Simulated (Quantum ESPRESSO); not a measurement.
## K$_{2}$B$_{2}$P: projected density-of-states run

System: K$_{2}$B$_{2}$P (Immm, 5 atoms in the cell).
Method: Kohn-Sham DFT of a periodic cell, PBEsol with D3, GBRV 1.5 PBEsol (Quantum ESPRESSO 7.5).

The structure was made by swapping elements on the sites of another compound; it need not be a known phase.

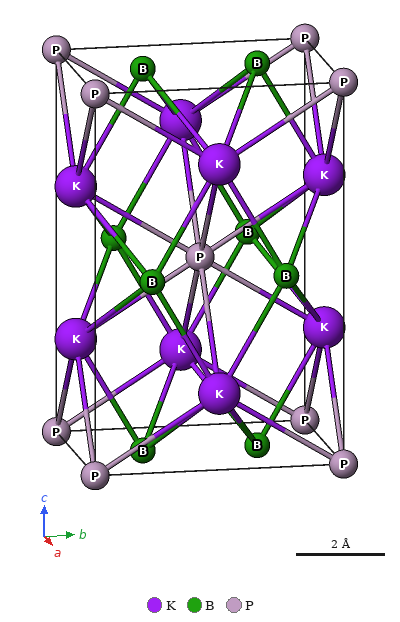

The structure (ball-and-stick view of the cell 2 times as large as that of the calculation, set on its symmetry axes, seen slightly off an axis). An atom can appear more than once, as a periodic image.

Outcome:

- outcome: refused by the program
- space group (tolerance 0.01 Å): Immm (71)
- hardware: 1 thread of Intel Xeon (Granite Rapids), 16 GiB of memory available, shared host

What went wrong:

Some settings of this run were drawn to be unusual or wrong (ntyp set to 6). The program refused the input: “card_atomic_species (5010): cannot read atomic specie from: CELL_PARAMETERS angstrom”

Input file:
```
&CONTROL
  calculation = 'scf'
  prefix = 'pwscf'
  outdir = './tmp'
  pseudo_dir = './pseudo'
  tprnfor = .true.
  tstress = .true.
  disk_io = 'low'
/
&SYSTEM
  ibrav = 0
  nat = 5
  ntyp = 6
  ecutwfc = 45
  ecutrho = 360
  nbnd = 22
  occupations = 'smearing'
  smearing = 'gaussian'
  degauss = 0.00734986
  vdw_corr = 'grimme-d3'
  dftd3_version = 3
/
&ELECTRONS
  conv_thr = 1d-09
  electron_maxstep = 75
  mixing_beta = 0.5
/
ATOMIC_SPECIES
K     39.0983 k_pbesol_v1.4.uspp.F.UPF
B     10.8100 b_pbesol_v1.4.uspp.F.UPF
P     30.9738 p_pbesol_v1.5.uspp.F.UPF
CELL_PARAMETERS angstrom
  -2.2198974500    2.8895766900    4.4729989700
   2.2198974500   -2.8895766900    4.4729989700
   2.2198974500    2.8895766900   -4.4729989700
ATOMIC_POSITIONS crystal
K      0.6999499900    0.1999499900    0.5000000000
K      0.3000500100    0.8000500100    0.5000000000
B      0.7303400000    0.5000000000    0.2303400000
B      0.2696600000    0.5000000000    0.7696600000
P      0.0000000000    0.0000000000    0.0000000000
K_POINTS automatic
8 8 8 0 0 0
```

Command:
```bash
OMP_NUM_THREADS=1 pw.x -in pw.in > pw.out
```

What the program printed:
```
This program is part of the open-source Quantum ESPRESSO suite
     for quantum simulation of materials; please cite
         "P. Giannozzi et al., J. Phys.:Condens. Matter 21 395502 (2009);
         "P. Giannozzi et al., J. Phys.:Condens. Matter 29 465901 (2017);
         "P. Giannozzi et al., J. Chem. Phys. 152 154105 (2020);
          URL
     in publications or presentations arising from this work. More details at

 %%%%%%%%%%%%%%%%%%%%%%%%%%%%%%%%%%%%%%%%%%%%%%%%%%%%%%%%%%%%%%%%%%%%%%%%%%%%%%
     Error in routine  card_atomic_species (5010):
     cannot read atomic specie from: CELL_PARAMETERS angstrom
 %%%%%%%%%%%%%%%%%%%%%%%%%%%%%%%%%%%%%%%%%%%%%%%%%%%%%%%%%%%%%%%%%%%%%%%%%%%%%%

     stopping ...
```

The Quantum ESPRESSO run behind this (5 atoms in its input) lasted 0.01 s of wall time on one thread of Intel Xeon 6975P-C (Granite Rapids). The machine was shared with other jobs, which can slow a run.
